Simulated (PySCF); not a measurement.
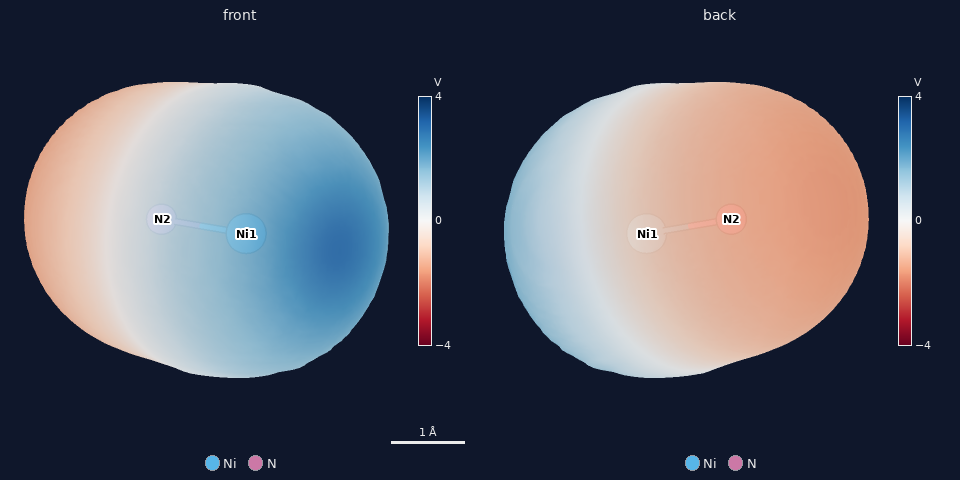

The picture shows: NiN (quartet). The electrostatic potential painted on the density surface at 0.001 e/bohr³, seen from the front and from behind; red is negative and blue positive.

Theory: PySCF 2.14.0, PBE0/def2-TZVP, non-relativistic Hamiltonian with scalar-relativistic core potentials where named, at a bond length of 1.665 Å.

```xyz
2

Ni    0.0000    0.0000   -0.3241
N     0.0000    0.0000    1.3409
```

### Which sites attract a positive test charge, and which a negative one?

A positive charge is drawn to the negative regions and a negative charge to the positive ones. The most negative region (about −1.7 V) lies over N2, the most positive (about +3.0 V) over Ni1. N2 is a likely acceptor of a hydrogen bond.
